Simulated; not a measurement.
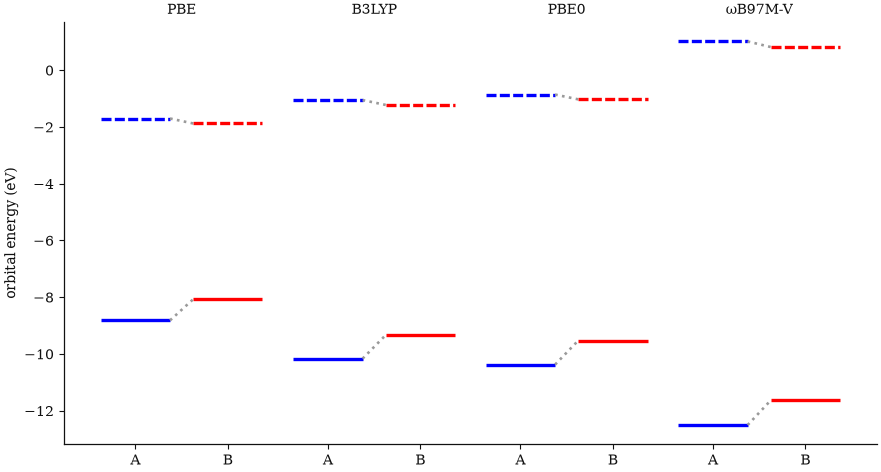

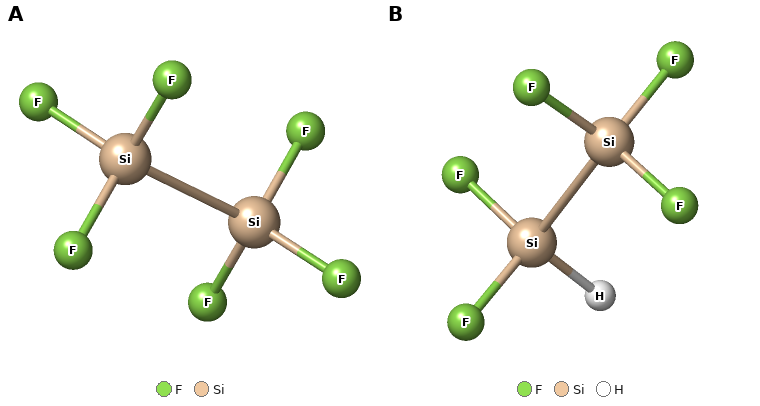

One change: A, Si₂F₆ (SMILES F[Si](F)(F)[Si](F)(F)F), becomes B, Si₂HF₅ (SMILES F[SiH](F)[Si](F)(F)F). F on Si is replaced by H. HOMO (solid) and LUMO (dashed) computed in def2-TZVPP at PBE0-D4/def2-TZVP geometries, both minima by their frequencies, gas phase. Empty levels above zero depend strongly on the basis.

Q: What does the change do to HOMO and LUMO?

A: PBE: the HOMO rises by 0.74 eV, the LUMO falls by 0.17 eV, and the separation goes from 7.11 to 6.20 eV. B3LYP: the HOMO rises by 0.83 eV, the LUMO falls by 0.17 eV, and the separation goes from 9.11 to 8.11 eV. PBE0: the HOMO rises by 0.85 eV, the LUMO falls by 0.17 eV, and the separation goes from 9.52 to 8.50 eV. ωB97M-V: the HOMO rises by 0.87 eV, the LUMO falls by 0.20 eV, and the separation goes from 13.52 to 12.45 eV.

Q: Do the functionals agree on the effect?

A: They agree on the direction for both levels; the HOMO shift lies between 0.74 and 0.87 eV and the LUMO shift between −0.20 and −0.17 eV, while the separations themselves differ by up to 6.4 eV between functionals.
